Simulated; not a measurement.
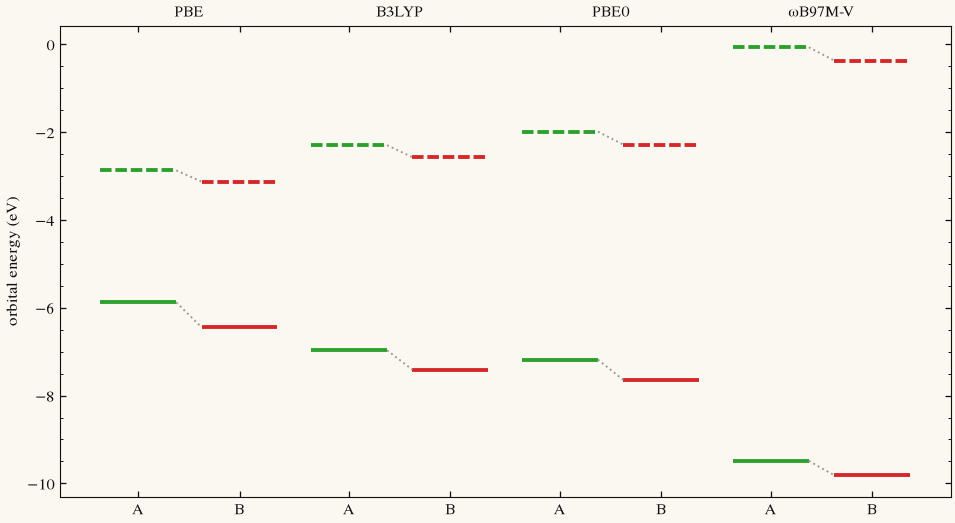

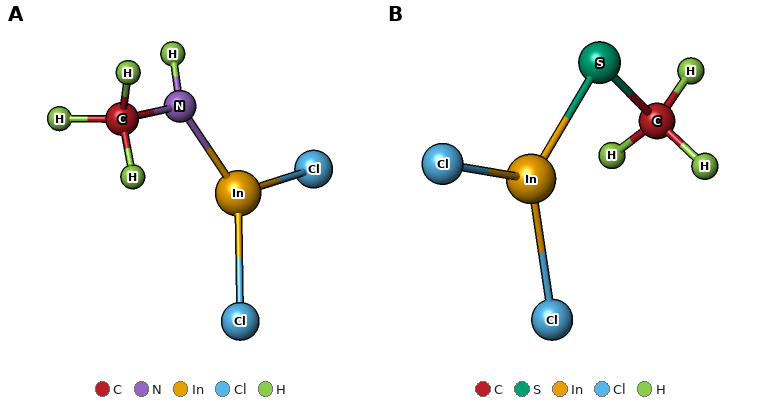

One change: A, CH₄Cl₂InN (SMILES C[NH][In]([Cl])[Cl]), becomes B, CH₃Cl₂InS (SMILES C[S][In]([Cl])[Cl]). CH₄N (bound through N) on In is replaced by CH₃S (bound through S). HOMO (solid) and LUMO (dashed) computed in def2-TZVPP at PBE0-D4/def2-TZVP geometries, both minima by their frequencies, gas phase.

What does the change do to HOMO and LUMO?

Answer. PBE: the HOMO falls by 0.57 eV, the LUMO falls by 0.26 eV, and the separation goes from 3.01 to 3.32 eV. B3LYP: the HOMO falls by 0.44 eV, the LUMO falls by 0.27 eV, and the separation goes from 4.67 to 4.84 eV. PBE0: the HOMO falls by 0.46 eV, the LUMO falls by 0.29 eV, and the separation goes from 5.19 to 5.36 eV. ωB97M-V: the HOMO falls by 0.32 eV, the LUMO falls by 0.30 eV, and the separation goes from 9.42 to 9.44 eV.

Do the functionals agree on the effect?

Answer. They agree on the direction for both levels; the HOMO shift lies between −0.57 and −0.32 eV and the LUMO shift between −0.30 and −0.26 eV, while the separations themselves differ by up to 6.4 eV between functionals.

Known limits of this run: core potentials past krypton; spin-orbit coupling is left out, and with In it can shift these values; one conformer of each flexible molecule.
